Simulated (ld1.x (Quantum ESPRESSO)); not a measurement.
# An ultrasoft potential for ruthenium, from input to tests

Task: generate the file, and judge it by its errors in other configurations, its logarithmic derivatives, its ghosts and its cutoff.

Program: ld1.x (Quantum ESPRESSO) 7.5. Reference atom: LDA (PW92), scalar-relativistic, spherical and spin-unpolarised. All values are calculated.

## (1) Starting point

The settings as typed:

* element: ruthenium (Ru, Z = 44)
* type: ultrasoft
* frozen core: [Ar] 3d10
* valence charge: 16
* reference configuration: 4s2 4p6 4d7 5s1 5p0
* partial waves: 4s (bound): rcut 1.50, rcutus 1.75 bohr; 5s (bound): rcut 1.50, rcutus 1.75 bohr; 4p (bound): rcut 1.50, rcutus 1.75 bohr; 5p (bound, empty): rcut 1.50, rcutus 1.75 bohr; 4d (bound): rcut 1.00, rcutus 1.35 bohr; 4d channel at 2.35 Ry: rcut 1.00, rcutus 1.35 bohr
* local potential: all-electron potential smoothed inside 1.65 bohr (lloc = -1)
* core correction: not asked for
* augmentation charge: PSQ, inside the norm-conserving radii

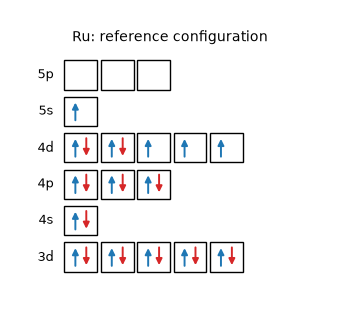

The outer shells as boxes. The arrows follow Hund's rule for the drawing; the calculation itself is spin-unpolarised.

An earlier all-electron run gives the scale for the radii.

All-electron outer shells of the reference configuration (LDA (PW92), scalar-relativistic, ld1.x):

```
shell  level (eV)  outermost node (bohr)  outermost maximum (bohr)
   3p     -446.90                   0.16                      0.36
   3d     -273.48                      –                      0.30
   4s      -76.44                   0.48                      0.91
   4p      -46.53                   0.49                      0.98
   4d       -5.40                   0.48                      1.21
   5s       -4.51                   1.24                      2.73
   5p       -1.03                   1.41                      3.82
```

## (2) Generation

Input file Ru.in:

```
 &input
   title='Ru', zed=44., rel=1, dft='PW', iswitch=3,
   config='[Kr] 4d7 5s1 5p0',
   nld=3, rlderiv=1.90, eminld=-8.0, emaxld=5.0, deld=0.04
 /
 &inputp
   pseudotype=3, tm=.true., lloc=-1, rcloc=1.65,
   nlcc=.false.,
   which_augfun='PSQ', rmatch_augfun_nc=.true.,
   file_pseudopw='Ru.UPF', file_wfcaegen='ae.wfc', file_wfcncgen='nc.wfc', file_beta='beta', file_chi='chi', file_wfcusgen='us.wfc'
 /
6
4S  1  0   2.00   0.00  1.50  1.75  0.0
5S  2  0   1.00   0.00  1.50  1.75  0.0
4P  2  1   6.00   0.00  1.50  1.75  0.0
5P  3  1   0.00   0.00  1.50  1.75  0.0
4D  3  2   7.00   0.00  1.00  1.35  0.0
4D  3  2   0.00   2.35  1.00  1.35  0.0
 &test
   configts(1)='4s2 4p6 4d7 5s1 5p0'
 /
```

The run is started by

```sh
$ ld1.x < Ru.in > Ru.out
```

The output, Ru.out (without the banner and most projector matrices):

```text
     Program LD1 v.7.5
     --------------------------- All-electron run ----------------------------

     Ru
     scalar relativistic calculation

     atomic number is 44.00
     dft =PW   lsd =0 sic =0 latt =0  beta=0.20 tr2=1.0E-14
     Exchange-correlation= PW
                           (   1   4   0   0   0   0   0)
     mesh =1233 r(mesh) = 101.06970 a.u. xmin = -7.00 dx = 0.01250
     1 Ry =  13.60569312 eV, c = 137.03599908

     n l     nl                  e(Ry)          e(Ha)          e(eV)
     1 0     1S 1( 2.00)     -1610.2483      -805.1242    -21908.5445
     2 0     2S 1( 2.00)      -231.5794      -115.7897     -3150.7982
     2 1     2P 1( 6.00)      -207.5536      -103.7768     -2823.9105
     3 0     3S 1( 2.00)       -40.7415       -20.3708      -554.3164
     3 1     3P 1( 6.00)       -32.8464       -16.4232      -446.8982
     4 0     4S 1( 2.00)        -5.6183        -2.8092       -76.4411
     4 1     4P 1( 6.00)        -3.4198        -1.7099       -46.5292
     3 2     3D 1(10.00)       -20.1007       -10.0504      -273.4844
     4 2     4D 1( 7.00)        -0.3969        -0.1985        -5.4006
     5 0     5S 1( 1.00)        -0.3315        -0.1658        -4.5108
     5 1     5P 1( 0.00)        -0.0759        -0.0379        -1.0321

     final scf error:  1.7E-15 reached in  29 iterations

     Etot =   -9052.556421 Ry,   -4526.278210 Ha, -123166.304642 eV

     Ekin =    9358.592935 Ry,    4679.296467 Ha,  127330.143532 eV
     Encl =  -21846.537477 Ry,  -10923.268738 Ha, -297237.284711 eV
     Eh   =    3693.078191 Ry,    1846.539096 Ha,   50246.888551 eV
     Exc  =    -257.690070 Ry,    -128.845035 Ha,   -3506.052015 eV

     normalization and overlap integrals

     s(1S/1S) =  1.000000  <r> =   0.0335  <r2> =    0.0015  r(max) =   0.0216
     s(2S/2S) =  1.000000  <r> =   0.1458  <r2> =    0.0251  r(max) =   0.1229
     s(2P/2P) =  1.000000  <r> =   0.1270  <r2> =    0.0197  r(max) =   0.0981
     s(3S/3S) =  1.000000  <r> =   0.4035  <r2> =    0.1864  r(max) =   0.3600
     s(3P/3P) =  1.000000  <r> =   0.4036  <r2> =    0.1894  r(max) =   0.3555
     s(4S/4S) =  1.000000  <r> =   1.0176  <r2> =    1.1753  r(max) =   0.9078
     s(4P/4P) =  1.000000  <r> =   1.1275  <r2> =    1.4608  r(max) =   0.9785
     s(3D/3D) =  1.000000  <r> =   0.3844  <r2> =    0.1770  r(max) =   0.3022
     s(4D/4D) =  1.000000  <r> =   1.7060  <r2> =    3.6562  r(max) =   1.2102
     s(5S/5S) =  1.000000  <r> =   3.3379  <r2> =   12.8765  r(max) =   2.7273
     s(5P/5P) =  1.000000  <r> =   5.0304  <r2> =   30.2370  r(max) =   3.8221

     ------------------------ End of All-electron run ------------------------

     --------------------- Generating US pseudopotential ---------------------

      Generating local potential from pseudized AE potential:
      Matching radius rcloc =   1.6500

      Local pseudo, rcloc= 1.634 Estimated cut-off energy=     9.45 Ry
      Wfc-us  4S rcutus= 1.761  Estimated cut-off energy=    18.03 Ry
      Wfc-us  5S rcutus= 1.761  Estimated cut-off energy=    36.67 Ry
      Wfc-us  4P rcutus= 1.761  Estimated cut-off energy=    27.38 Ry
      Wfc-us  5P rcutus= 1.761  Estimated cut-off energy=    50.27 Ry
      Wfc-us  4D rcutus= 1.338  Estimated cut-off energy=    62.59 Ry
      Wfc-us  4D rcutus= 1.338  Estimated cut-off energy=    70.62 Ry

     Q pseudized with Bessel functions
     Expected ecutrho=     384.1234 due to l1=  2   l2=  2

     ------------------- End of pseudopotential generation -------------------

     [... the all-electron block is printed once more ...]


     Computing logarithmic derivative in   1.90996
     Computing logarithmic derivative in   1.90996
     Computing the partial wave expansion
     R is outside the sphere for l=    0 j= 0.00
     R is outside the sphere for l=    0 j= 0.00
     R is outside the sphere for l=    1 j= 0.00
     R is outside the sphere for l=    1 j= 0.00
     R is outside the sphere for l=    2 j= 0.00
     R is outside the sphere for l=    2 j= 0.00

     ---------------------- Testing the pseudopotential ----------------------

     Ru
     scalar relativistic calculation

     atomic number is 44.00   valence charge is 16.00
     dft =PW   lsd =0 sic =0 latt =0  beta=0.20 tr2=1.0E-14
     mesh =1233 r(mesh) = 101.06970 xmin = -7.00 dx = 0.01250

     n l     nl             e AE (Ry)        e PS (Ry)    De AE-PS (Ry)
     1 0     4S   1( 2.00)       -5.61832       -5.61829       -0.00003
     2 1     4P   1( 6.00)       -3.41983       -3.41981       -0.00002
     3 2     4D   1( 7.00)       -0.39694       -0.39693       -0.00001
     2 0     5S   1( 1.00)       -0.33153       -0.33153       -0.00000
     3 1     5P   1( 0.00)       -0.07586       -0.07585       -0.00000

     eps = 1.1E-16  iter =  6

     Etot =   -9052.556421 Ry,   -4526.278210 Ha, -123166.304642 eV
     Etotps =  -191.617415 Ry,     -95.808707 Ha,   -2607.087740 eV

     Ekin =      66.145506 Ry,      33.072753 Ha,     899.955458 eV
     Encl =    -403.204875 Ry,    -201.602438 Ha,   -5485.881797 eV
     Ehrt =     162.834487 Ry,      81.417243 Ha,    2215.476060 eV
     Ecxc =     -19.476386 Ry,      -9.738193 Ha,    -264.989726 eV
     Epseu=       2.083853 Ry,       1.041927 Ha,      28.352265 eV

     ---------------------- End of pseudopotential test ----------------------
```

Wall time 2.3 s (1 thread of Neoverse-V1, shared host). This counts the later configuration tests of the new file too.

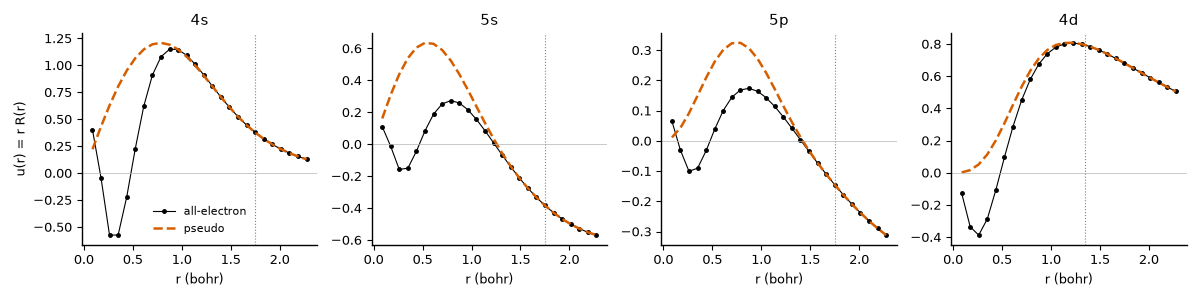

All-electron and pseudo partial waves (4s, 5s, 5p, 4d), with the matching radii dotted. The curves join 26 sampled radii, too few to resolve the innermost nodes.

(Continued in part 2 of 2.)
